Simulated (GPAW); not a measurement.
# Charge redistribution in TiNi

TiNi, cubic, space group Pm3̄m (No. 221), a = 3.012 Å. Plotted is the density by PBE in GPAW (a 450 eV cutoff and 8 × 8 × 8 k-points) minus the superposed densities of free spherical atoms, in a plane that holds the shortest Ni–Ti distance. The cell and the atoms were relaxed with PBE first. The run is spin-polarised and started ferromagnetic. Orange marks more electrons than in the free atoms, purple fewer; grey discs hide the 0.65 Å about each nucleus in or near the plane. Values under −0.08 e/Å³, found near nuclei, share the last colour.

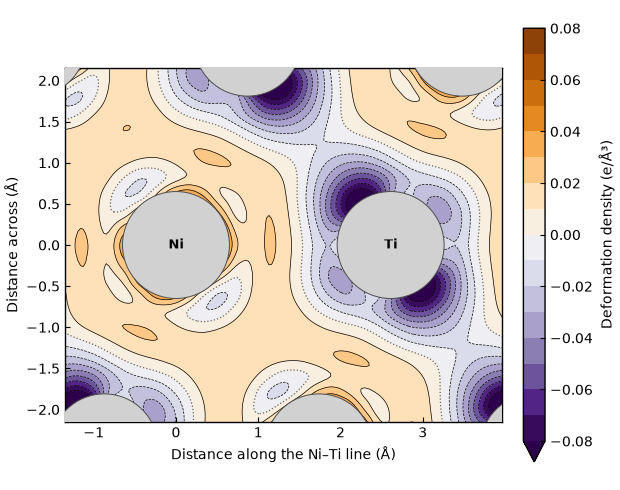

Ni and Ti are 2.61 Å apart. Halfway between them the deformation density is 0.017 e/Å³. There is no strong ridge between the nuclei, as is usual for metals, whose bonding electrons are spread over the whole crystal. Summed over the region nearest to each atom, the charges are Ni −0.20 e and Ti +0.20 e (positive: electrons lost). In the whole cell, more than half an ångström from the nuclei, the deformation density runs from −0.143 to 0.068 e/Å³.

Values given without a source come from calculations.

The run (GPAW, SCF and density, PBE, spin-polarised, TiNi, 2 atoms, k-mesh 8×8×8, cutoff 450 eV) took 9.8 s on 4 MPI ranks of Intel Xeon Platinum 8375C at 2.90GHz (Ice Lake), shared host.
